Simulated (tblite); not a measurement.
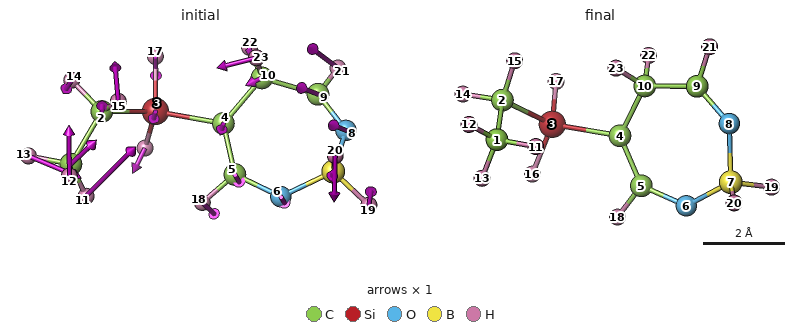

The structure of C6H13BO2Si before (left) and after (right) a relaxation, at one scale. The purple arrows give the displacements, at their true length.

A ball-and-stick model, seen at a tilt.

Method: tblite, GFN2-xTB geometry optimisation, gas phase. 

Summarise the run.

Over 279 geometry steps the energy falls by 0.934 eV. The atom that moves furthest after the best rigid fit is H11 (2.50 Å). Largest moves by element: H 2.50 Å, C 1.24 Å, O 1.03 Å, Si 0.57 Å, B 0.43 Å. Among the contacts that change: C5–O6 1.372 → 1.307 Å, C2–Si3 1.847 → 1.911 Å, B7–O8 1.431 → 1.486 Å, O8–C9 1.200 → 1.240 Å. Bond angles that change, for instance: C4–C10–C9 112.5° → 122.9°, O8–B7–H20 112.3° → 103.5°, C9–C10–H23 114.3° → 105.6°. Among other motions, torsion angles change about C1–C2 by about 55°, C9–C10 by about 50°, B7–O8 by about 45°.

Time and hardware: the GFN2-xTB geometry optimisation behind this (23 atoms in its input) took 2.9 s of wall time on one thread of Arm Neoverse V1, with a peak memory of 0.18 GiB. The host was shared with other jobs.
